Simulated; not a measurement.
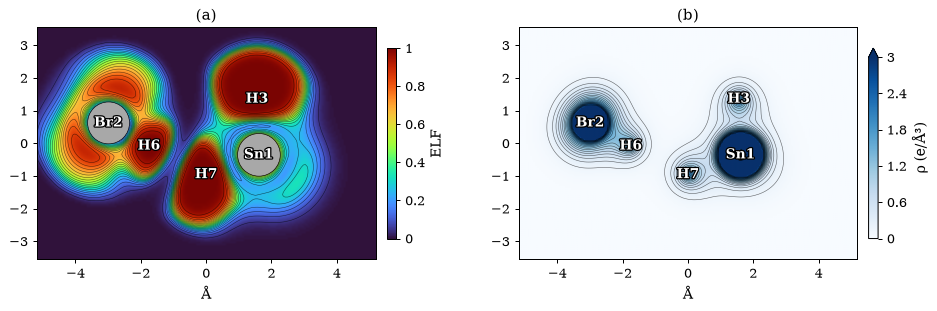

Figure 1: H4Sn···HBr. (a) electron localisation function; (b) electron density on the plane of atoms H3, Sn1 and H7. Grey discs cover the atomic cores in the ELF map.

Core potentials replace the inner electrons of Sn.

Method: RKS PBE0/def2-SVP.

Input file:

```
crystal:
  periodic: [false, false, false]
  atoms:
    - { symbol: Sn, position_ang: [-0.905792, -0.379365, -0.007672] }
    - { symbol: Br, position_ang: [2.82736, 0.654103, -0.440129] }
    - { symbol: H, position_ang: [0.123341, -1.203486, -1.091285] }
    - { symbol: H, position_ang: [-1.504798, -1.46837, 1.170848] }
    - { symbol: H, position_ang: [-2.214271, 0.320576, -0.863021] }
    - { symbol: H, position_ang: [1.763543, 1.20141, 0.420314] }
    - { symbol: H, position_ang: [-0.089482, 0.875132, 0.810946] }
basis:
  gaussian: { orbitals: def2-SVP }
hamiltonian:
  xc: pbe0
relax:
  f_tol: 0.03
  max_steps: 50
output:
  orbitals: {}
```

Launched as:

```sh
dft run input.yaml --threads 2 --pin off --max-ram 3072MiB --backend cpu --events-out ev --progress --plain --runs-dir out
```

The fields are those of the run's last geometry, not of the input's.

What do the fields say about this system?

Answer. Atoms in the plane: Sn, Br and H.
H6···H7 (1.96 Å): the density falls to about 0.09 e/Å³ on the way; the ELF dips to about 0.10 between them.
Br–H (1.43 Å): ρ is about 1.6 e/Å³ halfway; the ELF climbs to about 1 towards the hydrogen, as it does in any bond to H.
Sn–H (1.71 Å): ρ at the midpoint is about 1.1 e/Å³; the ELF climbs to about 1 towards the hydrogen.
The ELF also peaks beside Br2, away from the bonds: lone-pair regions.

Run time: the PBE0/def2-SVP relaxation behind this (7 atoms in its input) needed 23 s (wall time) on 2 threads of AMD EPYC 7R13 (Zen 3), with a peak memory of 0.2 GiB. The host was shared, and the program was a development build.
